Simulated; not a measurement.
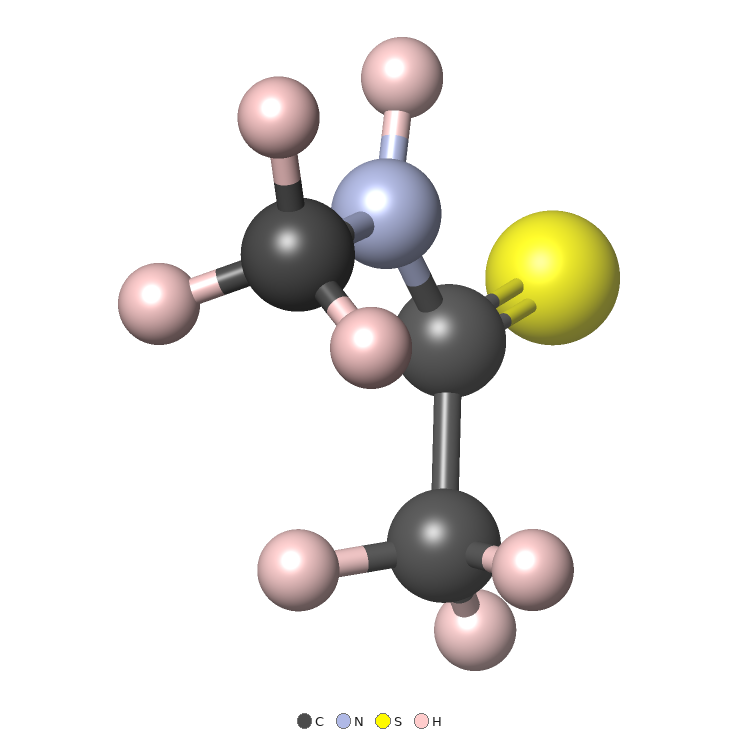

The structure as it stands in the input.

The calculation was set up as follows.

```yaml
crystal:
  periodic: [false, false, false]
  atoms:
    - {symbol: C, position_ang: [-1.436000, -0.329000, 0.441600]}
    - {symbol: N, position_ang: [-0.480800, 0.744800, 0.513600]}
    - {symbol: C, position_ang: [0.749700, 0.693200, -0.021500]}
    - {symbol: C, position_ang: [1.303300, -0.561100, -0.699700]}
    - {symbol: S, position_ang: [1.795000, 2.004200, 0.138400]}
    - {symbol: H, position_ang: [-2.307000, -0.007800, 1.098700]}
    - {symbol: H, position_ang: [-1.820700, -0.336900, -0.595700]}
    - {symbol: H, position_ang: [-1.019100, -1.229800, 0.714400]}
    - {symbol: H, position_ang: [-0.728500, 1.650300, 0.982100]}
    - {symbol: H, position_ang: [2.179000, -0.435500, -1.202900]}
    - {symbol: H, position_ang: [0.465900, -0.892200, -1.401000]}
    - {symbol: H, position_ang: [1.376200, -1.355300, 0.066000]}
basis:
  gaussian: {orbitals: def2-SVP}
hamiltonian: {xc: pbe, dispersion: d4}
relax: {f_tol: 0.03, max_steps: 200}
```

Command:

```sh
dft run in.yaml --threads 4 --pin off --events-out ev --progress --plain --max-ram 10444MiB
```

What the program printed (its end):

```
mean field -15533.00012702 eV, -570.8272260222 hartree, gradient 2.5e-5 eV, S^2 0.000000; 1 other end points of the search recorded, 0 dependent functions left out
the calculation of the forces begins
reference -15533.00015882 eV, -570.8272271909 hartree; 24, 24 occupied and 85, 85 virtual orbitals, 1257 factors
Total energy: -15533.25400649 eV, -570.8365559207 hartree
Atom 0 at    -1.432824    -0.302262     0.454233 Å, force     0.000819     0.001449    -0.000230 eV/Å
Atom 1 at    -0.443683     0.754487     0.521028 Å, force    -0.005909    -0.000441     0.000319 eV/Å
Atom 2 at     0.807626     0.735371    -0.009585 Å, force     0.004199    -0.005851    -0.002947 eV/Å
Atom 3 at     1.212305    -0.542620    -0.707123 Å, force     0.000338     0.004630     0.002141 eV/Å
Atom 4 at     1.820202     2.052072     0.119580 Å, force     0.001693     0.006540     0.001188 eV/Å
Atom 5 at    -2.319732    -0.002643     1.042475 Å, force     0.001294     0.001350     0.000790 eV/Å
Atom 6 at    -1.768972    -0.504741    -0.586941 Å, force     0.000773    -0.002356    -0.001577 eV/Å
Atom 7 at    -1.053260    -1.256457     0.877913 Å, force     0.002075    -0.000689     0.000818 eV/Å
Atom 8 at    -0.688999     1.637856     0.976576 Å, force    -0.001058    -0.001264     0.001463 eV/Å
Atom 9 at     2.228241    -0.428535    -1.119520 Å, force     0.000896    -0.005567    -0.000264 eV/Å
Atom 10 at     0.511442    -0.794936    -1.531837 Å, force    -0.001855     0.001705    -0.002501 eV/Å
Atom 11 at     1.204655    -1.402693    -0.002798 Å, force    -0.003264     0.000495     0.000799 eV/Å
Dipole moment:    -0.754782    -0.599131     0.057757 e Å
```

The calculation behind this (12 atoms in its input) took 9.5 s (wall time) on 4 threads of Arm Neoverse V1. The host was shared, and the program was a development build.
